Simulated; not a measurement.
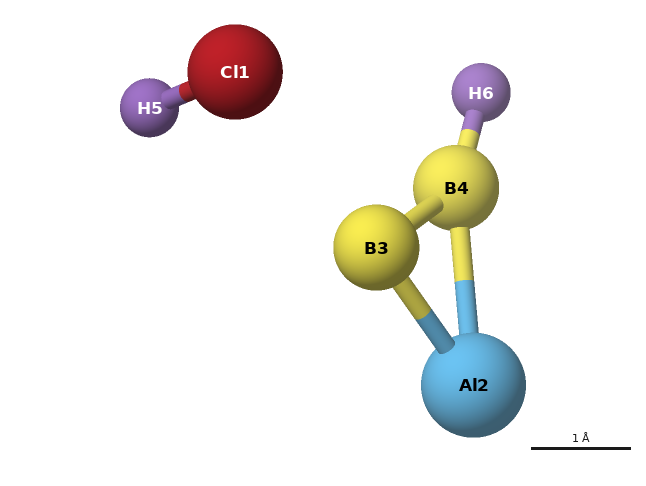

The atoms are numbered. The geometry was computed by an optimisation with PBE0-D4/def2-TZVP. No frequency run is at hand to confirm it as a minimum.

Which bond is the longest?

Answer. Al2–B4, 2.057 Å.

Timing: the PBE0-D4/def2-TZVP run behind this (6 atoms in its input) took 25 s of wall time on 2 threads of Arm Neoverse V2. The host was shared, and the program was a development build.
